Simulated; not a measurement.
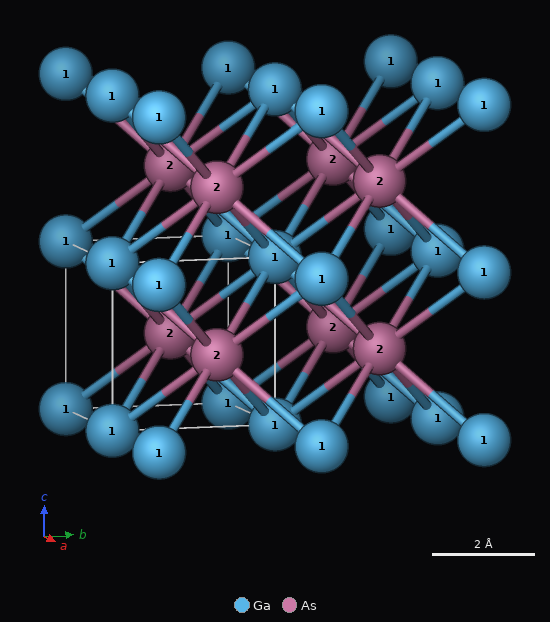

Fig. 1: The input geometry (ball-and-stick view of the cell of the calculation, repeated 2 × 2 × 2, seen slightly off an axis; atoms are numbered from 1 in the order of the input).

**GaAs: single-point calculation**

GaAs (2 atoms in the cell), computed with DFT, r2SCAN, plane waves, PAW, no spin polarisation.

The structure was built on a prototype by a generator. The geometry comes from this level: r2SCAN. It belongs to a series of runs on one base structure; here: scf.convergence.dr2_threshold = 1e-12. Figures and captions count atoms from 1; the log counts them from 0 in places.

### Input file
```yaml
crystal:
  lattice:
    - [3.3286687154, 0.0, 0.0]
    - [0.0, 3.3286687154, 0.0]
    - [0.0, 0.0, 3.3286687154]
  atoms:
    - { symbol: Ga, position: [0.0, 0.0, 0.0] }
    - { symbol: As, position: [0.5, 0.5, 0.5] }
kpoints:
  mp_grid: { grid: [6, 6, 6] }
hamiltonian:
  xc: r2scan
scf:
  occupations: { method: fermi_dirac, width: 0.02 }
  n_extra_bands: 4
  convergence: { dr2_threshold: 1.0e-12 }
  max_iter: 90
output:
  forces: true
  stress: true
  eigenvalues: true
```

Run on 4 threads of Arm Neoverse N1, 98 GiB of memory available, shared host.

Launch command:
```bash
dft run input.yaml --threads 4 --pin off --max-ram 3686MiB --backend cpu --events-out ev --progress --plain --runs-dir out
```

### The program's output
```
scf.n_extra_bands = 4 over 14 filled bands (N_el = 28.0): the run solves 18 bands
Engine: dft, aarch64-unknown-linux-gnu
Pseudopotentials: kind: paw
Pseudopotential: Ga, paw, valence charge 13, recommended cutoff 500 eV (meta_gga), Ga.paw
Pseudopotential: As, paw, valence charge 15, recommended cutoff 500 eV (meta_gga), As.paw
Functional definition: r2SCAN
  parameter k0 = 0.174
  parameter k1 = 0.065
  parameter a1 = 4.9479
  exchange = r2scan_x(k0 = k0, k1 = k1, a1 = a1)
  correlation = r2scan_c
Crystal: 2 atoms, lattice volume = 36.882 Å³
Basis set: ecut = 500 eV, 925 PW (Γ), exchange–correlation on 100×100×100 points (64 copies of the dense FFT grid, shifted against one another)
Bands: 18, of which v1, the nominal top of the filled ones, is band 14 counted from 1 (13 counted from 0)
Symmetry: 48 space group operations
Space group: Pm-3m (ITA 221), of the structure as read, at distance tolerance 3.3e-5 Å
k-points: 20 of 216
Non-local potential: Ga, projectors of the file, l = 0: 2, l = 1: 2, l = 2: 3, l = 3: 1
Non-local potential: As, projectors of the file, l = 0: 2, l = 1: 2, l = 2: 3, l = 3: 1
PAW form: soft (Blöchl's): semilocal exchange-correlation on the pseudo side does not see the compensation charge
PAW frozen core: Ga, regenerated for the run's functional (the file was generated under x = pbe(κ = 0.804, μ = 0.2195149727645171), c = pbe(β = 0.06672455060314922))
PAW frozen core: As, regenerated for the run's functional (the file was generated under x = pbe(κ = 0.804, μ = 0.2195149727645171), c = pbe(β = 0.06672455060314922))
PAW one-centre angular grid: Ga, 590 points (default); XC on 160 Gauss nodes
PAW one-centre angular grid: As, 590 points (default); XC on 160 Gauss nodes
Initial density: superposition of atomic densities (neutral atoms: chi_scale 0, normalization atom), corrected by the library's trained network
Initial wavefunctions: pseudopotential atomic-orbital guess
Functional: x = r2scan, c = r2scan; τ floored in thin density (d = 2e-4 eV/Å³)
SCF iter   1: F=—  HF=-8654.179651 eV  |F-HF|=—  |Δ(HF+E_count)|=         —  Δρ=8.24e-3  dr2=1.20e-2  dr2_τ=8.26e-4  ethr=1.77e-3  ⟨swp⟩=5.9  Hψ=1612  notcnv=0
preconditioner: auto → none  [insulator: Δε(μ)=0.075 eV  Ē_g=15.716 eV  σ=0.020 eV  W_gap=0.70  n_scr=6 (ndim 8)  ℏωp=25.9 eV  f_vac=0.000  D(μ)=1.74/eV (n_scr^D=18)  ε∞_Penn≈3.7]
SCF iter   2: F=—  HF=-8654.201736 eV  |F-HF|=—  |Δ(HF+E_count)|=   2.21e-2  Δρ=1.90e-3  dr2=1.22e-3  dr2_τ=4.46e-5  ethr=4.29e-5  ⟨swp⟩=2.6  Hψ=889  notcnv=0  defer=6
SCF iter   3: F=—  HF=-8654.202783 eV  |F-HF|=—  |Δ(HF+E_count)|=   1.05e-3  Δρ=1.35e-3  dr2=3.45e-4  dr2_τ=7.38e-6  ethr=4.37e-6  ⟨swp⟩=2.0  Hψ=608  notcnv=0  defer=6
SCF iter   4: F=—  HF=-8654.203314 eV  |F-HF|=—  |Δ(HF+E_count)|=   5.31e-4  Δρ=4.89e-4  dr2=8.04e-5  dr2_τ=9.56e-7  ethr=1.23e-6  ⟨swp⟩=2.0  Hψ=596  notcnv=0  defer=6
SCF iter   5: F=—  HF=-8654.203404 eV  |F-HF|=—  |Δ(HF+E_count)|=   8.95e-5  Δρ=8.92e-5  dr2=1.72e-6  dr2_τ=4.81e-8  ethr=2.87e-7  ⟨swp⟩=3.0  Hψ=648  notcnv=0  defer=6
SCF iter   6: F=—  HF=-8654.203401 eV  |F-HF|=—  |Δ(HF+E_count)|=   2.76e-6  Δρ=2.39e-5  dr2=1.68e-7  dr2_τ=1.62e-9  ethr=6.15e-9  ⟨swp⟩=2.0  Hψ=442  notcnv=0  defer=6
SCF iter   7: F=—  HF=-8654.203401 eV  |F-HF|=—  |Δ(HF+E_count)|=   4.88e-7  Δρ=4.53e-6  dr2=4.98e-9  dr2_τ=9.10e-11  ethr=6.01e-10  ⟨swp⟩=2.1  Hψ=468  notcnv=0  defer=6
SCF iter   8: F=—  HF=-8654.203401 eV  |F-HF|=—  |Δ(HF+E_count)|=   6.29e-9  Δρ=1.35e-6  dr2=6.45e-10  dr2_τ=8.44e-12  ethr=1.78e-11  ⟨swp⟩=3.0  Hψ=642  notcnv=0  defer=6
SCF iter   9: F=—  HF=-8654.203401 eV  |F-HF|=—  |Δ(HF+E_count)|=   1.45e-9  Δρ=2.06e-7  dr2=1.83e-11  dr2_τ=1.54e-13  ethr=2.30e-12  ⟨swp⟩=2.5  Hψ=540  notcnv=0  defer=6
SCF iter  10: F=-8654.203401 eV  HF=-8654.203401 eV  |F-HF|=0.00e0  |Δ(HF+E_count)|=  1.82e-11  Δρ=8.74e-9  dr2=1.93e-14  dr2_τ=4.49e-16  ethr=1.00e-12  ⟨swp⟩=4.8  Hψ=1519  notcnv=0
SCF 1 converged in 10 iterations: F = -8654.203401 eV  dr2 = 1.93e-14
  greatest PAW one-centre occupation: 0.999 electrons in one spin orbital (limit 2), on the As atom at site 1 (counted from 0), in its partial waves of l = 2
```

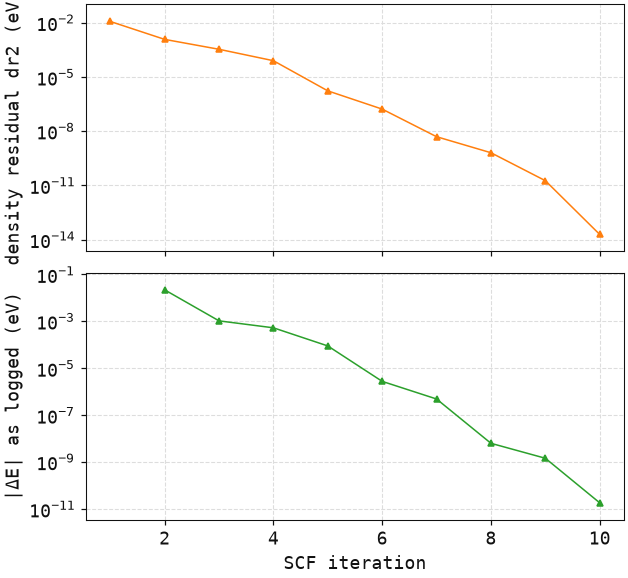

Fig. 2: Convergence of the self-consistent field: density residual dr2 and size of the energy change against the SCF iteration. The residual falls at every step.

```
SCF converged after 10 iterations
Free energy (F): -8654.203401 eV
Harris-Foulkes:  -8654.203401 eV  (|F-HF|=0.00e0)
Internal energy: -8654.202197 eV  (E = F + TS)
E sigma→0 (E₀):  -8654.202799 eV
Entropy (-TS):   -0.001204 eV (-0.602 meV/atom)
Fermi energy:    11.215481 eV
--- Per-component energies (eV) ---
  E_band       = -249.757615
  E_kinetic    = 216.785086
  E_local      = -3202.634880  (includes V_loc(G=0)·N_el)
  E_nonlocal   = -245.791581
  E_hartree    = 1658.195721
  E_xc         = -136.599596
  E_vxc        = -144.301990  (∫ρ·V_xc dr)
  E_paw        = -3847.587652  (= ΣΔE_a)
  E_vpaw       = -198.035213  (= ΣTr[D̂ρ^β])
  E_aug_tail   = -0.000049  (compensation charges beyond the density's cutoff)
  E_vtau       = 7.829573  (kinetic-family band-sum trace: ∫τ·v_τ [+ j·A + Jᵃ·Aᵃ] dr)
  E_ewald      = -3094.458769
  E_core_change = -2.110478  (= ΣΔE_core)
  E_smearing   = -0.001204  (= −TS)
  E_closure    = -0.000000  (closes the sum)
  Σ components = -8654.203401   (vs F -8654.203401, Δ=0.00e0)
--- Forces (eV/Å), atoms counted from 1 ---
  atom   1  Ga    -0.00000000     0.00000000     0.00000000
  atom   2  As     0.00000000    -0.00000000     0.00000000
  max |Σ_I F_I| component: 7.23e-31 eV/Å
--- Stress (GPa, compression-positive) ---
        0.427961       0.000000      -0.000000
        0.000000       0.427961       0.000000
        0.000000       0.000000       0.427961
  P = ⅓ Tr σ = 0.4280 GPa (4.280 kbar)
--- Band table (eV; the first three rows and the last of 20) ---
  k-point 0: bands = ["-25.3841", "-25.3841", "-25.3752", "-25.3752", "-25.3752", "-4.1434", "-4.1434", "-4.0399", "-4.0399", "-4.0399", "-3.0668", "9.4163", "10.4586", "10.4586", "10.4586", "16.4771", "16.4771", "21.7832"]
  k-point 1: bands = ["-25.3840", "-25.3810", "-25.3760", "-25.3760", "-25.3751", "-4.1410", "-4.1222", "-4.0518", "-4.0518", "-4.0389", "-2.7193", "6.9276", "10.8256", "10.8256", "11.6215", "16.8251", "18.5603", "20.2677"]
  k-point 2: bands = ["-25.3837", "-25.3777", "-25.3777", "-25.3749", "-25.3749", "-4.1362", "-4.0815", "-4.0753", "-4.0753", "-4.0371", "-1.7610", "3.9893", "11.8131", "11.8131", "12.8930", "17.1315", "17.6814", "17.6814"]
  k-point 19: bands = ["-25.3822", "-25.3822", "-25.3822", "-25.3651", "-25.3651", "-4.1530", "-4.1530", "-4.1530", "-3.9844", "-3.9844", "2.1001", "8.3917", "8.3917", "8.3917", "9.0906", "10.7968", "10.7968", "10.7968"]
```

### Summary

```csv
quantity,value
outcome,converged
space group (tolerance 0.01 Å),Pm-3m (221)
electrons treated,28
free energy,−8654.2034 eV
Fermi energy,11.215 eV
band gap,none (metallic)
pressure,0.43 GPa
largest force (length of the vector),under 0.001 eV/Å
wall time,2.2 s (CPU time 6.7 s)
peak memory,0.39 GiB
```

Settings chosen away from the usual ones: scf.convergence.dr2_threshold = 1e-12.
